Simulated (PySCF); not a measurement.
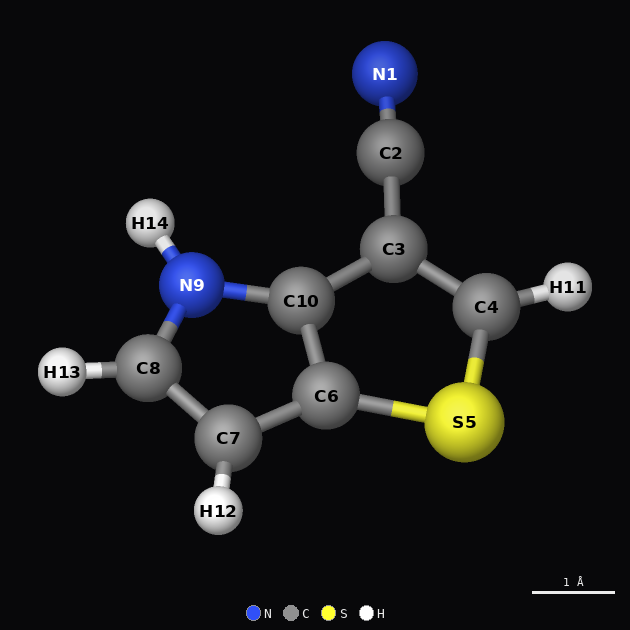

Orthographic view with a scale bar. The geometry was computed by an optimisation with GFN2-xTB. No frequency run is at hand to confirm it as a minimum.

Write Cartesian coordinates in Å in the frame of the picture: x to the right, y up, z towards the viewer, origin at the mean of the atomic positions.

```xyz
14
C7H4N2S
N    0.94   2.94  -2.02
C    1.01   1.97  -1.41
C    1.05   0.79  -0.66
C    2.19   0.08  -0.37
S    1.92  -1.34   0.58
C    0.22  -1.01   0.61
C   -0.98  -1.54   1.13
C   -1.97  -0.68   0.72
N   -1.43   0.35  -0.01
C   -0.09   0.15  -0.09
H    3.19   0.32  -0.67
H   -1.10  -2.42   1.71
H   -3.02  -0.72   0.91
H   -1.94   1.11  -0.42
```

Timing: the TDDFT wB97X-D/def2-SVPD run behind this (14 atoms in its input) took 99 s of wall time on one thread of Intel Xeon at 2.7 GHz, with a peak memory of 1 GiB. The host was shared, so the time is rough.
